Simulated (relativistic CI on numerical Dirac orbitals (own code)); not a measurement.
**Run report: Co³⁺, relativistic CI calculation**

System: Co³⁺.
Method: Dirac-Coulomb-Breit CI, KLI orbitals optimised for each configuration, model QED (radiative potential, 1s self-energy scaled to tabulated hydrogen-like ionisation energies), valence Slater integrals scaled by 0.9, one configuration in a parametric crystal field (relativistic CI on numerical Dirac orbitals, in-house).

## Input
```
atom Co  Z=27  charge=3  electrons=24
nucleus A=59  rms_radius_fm=3.7875
hamiltonian dirac-coulomb  breit=on  qed=on  c_scale=1
orbitals kli  potential=per-configuration
slater_scale 0.9
correlation none
mixing on
configurations
  [Ar] 3d6
end
crystal_field D4h 10Dq=30200 Ds=-310 Dt=-760
```

The program writes its results to a structured record and prints no log; tables and figures of this report are taken from that record.

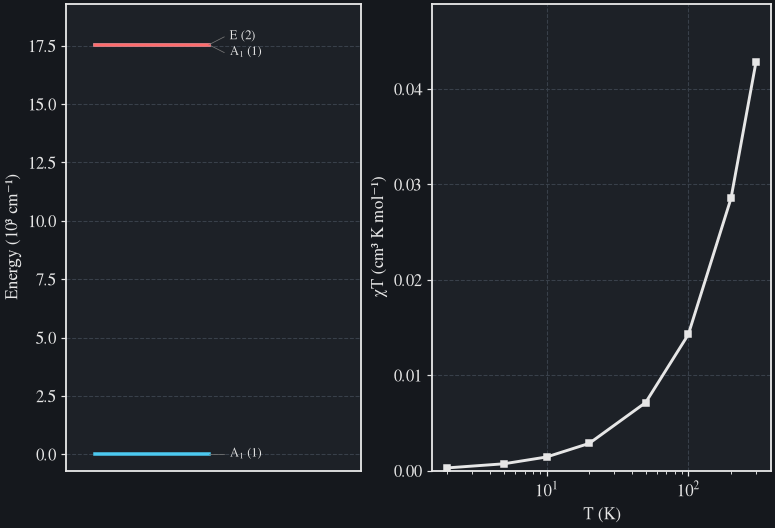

Fig. 1: Co³⁺ (3d⁶) in a field of D4h symmetry with 10Dq = 30,200, Ds = −310, Dt = −760 cm⁻¹. Labels give the double-group representation and, in brackets, the degeneracy; the lowest 3 of 160 levels are drawn. One open-shell configuration in a parametric field without covalency; powder susceptibility by Van Vleck's formula. The ground level is A₁, a singlet, with total spin S = 0.01 (from expectation values). The next level lies at 17,500 cm⁻¹ (A₁). The field lowers the ground state by 42,800 cm⁻¹ against the free ion. χT is close to 0 cm³ K mol⁻¹ at 2 K, 0.00713 at 50 K and 0.0428 at 300 K, an effective moment of 0.59 μB at room temperature.

## Summary

- outcome: converged
- levels computed: 160
- hardware: 1 CPU thread, shared host
